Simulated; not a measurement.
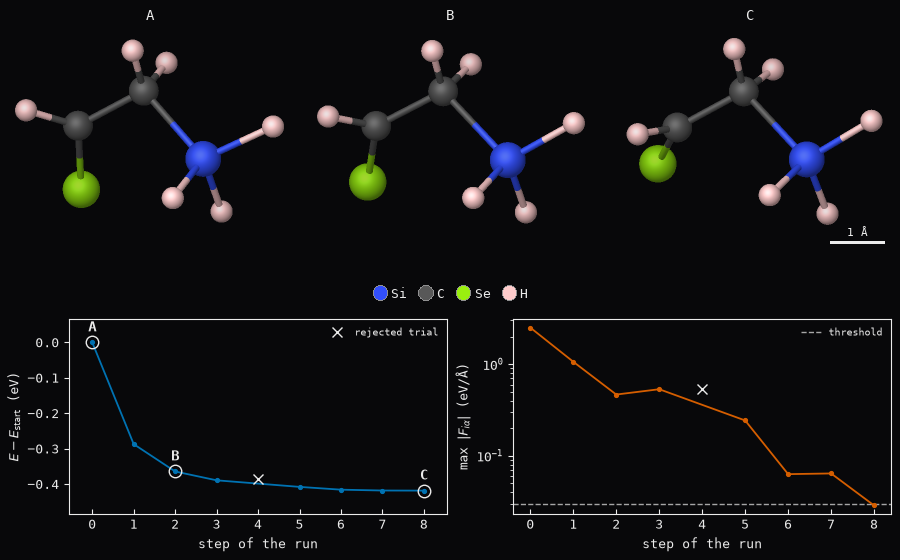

Frames of a relaxation of C2H6SeSi (coarse preliminary run), marked on the history of the run. The picture is a ball-and-stick view, seen from a free direction.

The start comes from a force field.

Theory: RKS PBE-D4/def2-SVP. Set-up: force threshold 0.03 eV/Å; at most 200 steps.

### What happens along the run?

The largest move after the best rigid fit is that of the Se atom, 0.74 Å. By element the largest moves are Se 0.74 Å, H 0.58 Å, Si 0.13 Å, C 0.10 Å. Near-neighbour distances that change, for instance: Se–Si 3.329 → 3.968 Å, C–Si 1.806 → 1.925 Å, C–H 1.156 → 1.112 Å, C–H 1.066 → 1.109 Å. Bond angles that change, for instance: C–C–Se 120.1° → 126.1°, Si–C–H 111.0° → 106.1°, C–C–H 108.4° → 112.5°. Among other motions, groups turn about C–C by about 35°. Over 7 accepted moves (8 points after the start) the energy falls by 0.418 eV. Largest force component: 2.5 eV/Å at the start, 0.029 eV/Å at the end. The line search rejected the trial step at point 4 of the run, counted from 0. The run took 9.5 s on 4 threads of Arm Neoverse V2 (shared host). From step 0 to 2: the Se atom moves most (0.35 Å), energy −0.364 eV. From step 2 to 8: Se and H atoms move most (0.43 Å), energy −0.054 eV.

```tsv
step	E − E(0), eV	largest force component, eV/Å	note
0	0.0000	2.5065	
1	-0.2870	1.0630	
2	-0.3642	0.4663	
3	-0.3891	0.5331	
4	-0.3863	0.5300	rejected
5	-0.4077	0.2431	
6	-0.4156	0.0631	
7	-0.4179	0.0642	
8	-0.4182	0.0287
```
